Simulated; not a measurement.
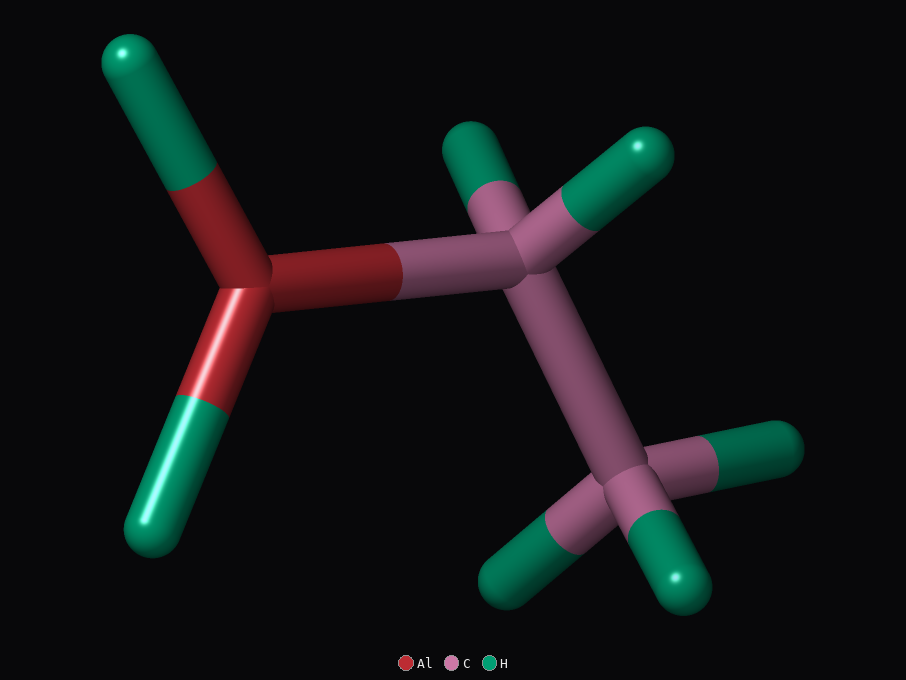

Every bond is drawn as one stick, whatever its order.

The geometry was computed by an optimisation with PBE0-D4/def2-TZVP.

> Count the atoms of each element.

C2H7Al, 10 atoms: 2 carbon, 7 hydrogen and 1 aluminium.

> How many bonds of each kind are drawn?

5 C–H, 2 Al–H, 1 C–Al, 1 C–C. Sticks follow a distance rule.

The parts below concern this one geometry. Atoms keep their numbers from picture to picture.

### Shape

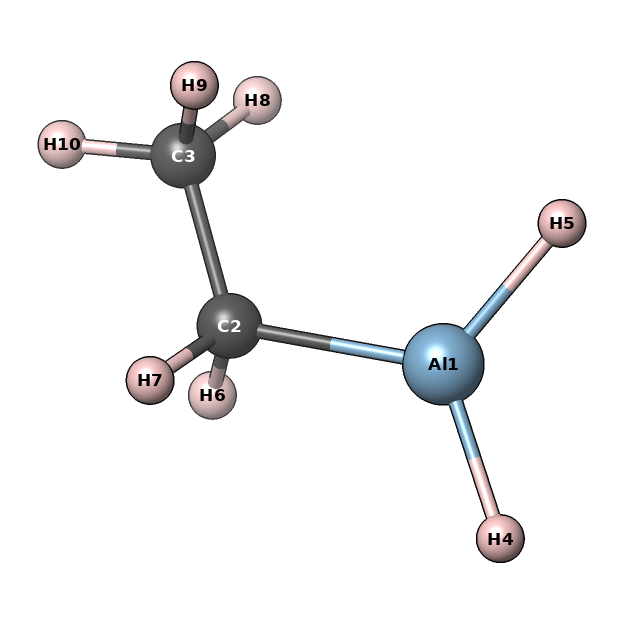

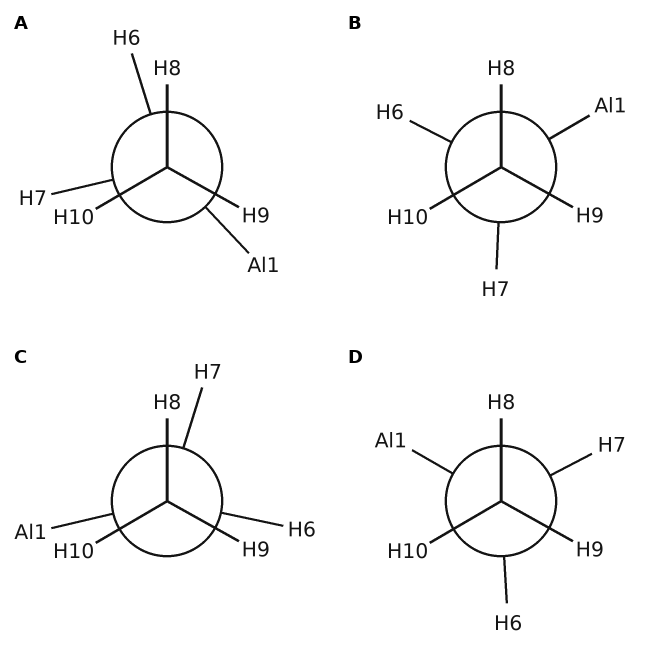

Depth is shown by fading: the farther an atom, the more it takes the colour of the background. Bonds that would overlap in a projection are set slightly apart.

> Which Newman projection shows the view along C3–C2, with C3 in front?

B. The torsion angle H8–C3–C2–Al1 is 60°, synclinal (gauche).

### Electronic properties

Level of theory: RKS PBE0-D4/def2-TZVP.

Computed properties:

- dipole moment: 0.78 D
- harmonic zero-point energy: 202.1 kJ/mol
- dispersion correction: −11.8 kJ/mol

### Vibrations

Harmonic vibrations computed with RKS PBE0-D4/def2-TZVP at a stationary point of the same level.

> List the wavenumbers.

24 modes: 68, 189, 189, 450, 495, 611, 666, 791, 925, 963, 1043, 1222, 1249, 1409, 1431, 1489, 1501, 1901, 1906, 3011, 3036, 3042, 3098, 3109 cm⁻¹.

### Charges

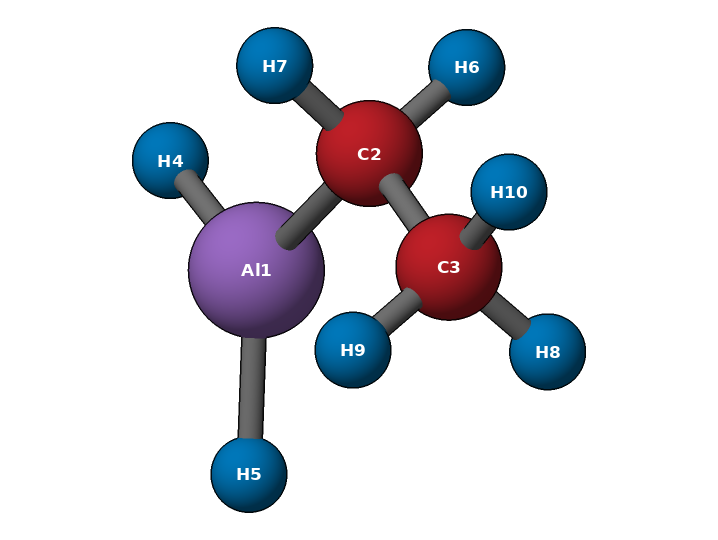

The questions are on Mulliken charges. Method: RKS PBE0-D4/def2-TZVP.

> Which atom carries the highest charge (most positive or least negative)?

Al1 (0.37 e).

> And the lowest?

C2 (−0.43 e).

List the Mulliken charges.

```csv
atom,value (e)
Al1,0.37
C2,−0.43
C3,−0.35
H4,−0.10
H5,−0.10
H6,0.13
H7,0.13
H8,0.12
H9,0.12
H10,0.12
```

Mulliken values depend strongly on the basis set and can even reverse the polarity of a bond.

Wall times with 10 atoms in the input: PBE0-D4/def2-TZVP relaxation, 13 s; PBE0-D4/def2-TZVP vibrational analysis, 31 s. They ran on 8 threads of Arm Neoverse V1. Launch command: `dft run in.yaml --threads 8 --pin off --events-out ev --progress --plain --max-ram 19148MiB`. This isn't a like-for-like benchmark. The hosts were shared, so the times are rough. The program was a development build.
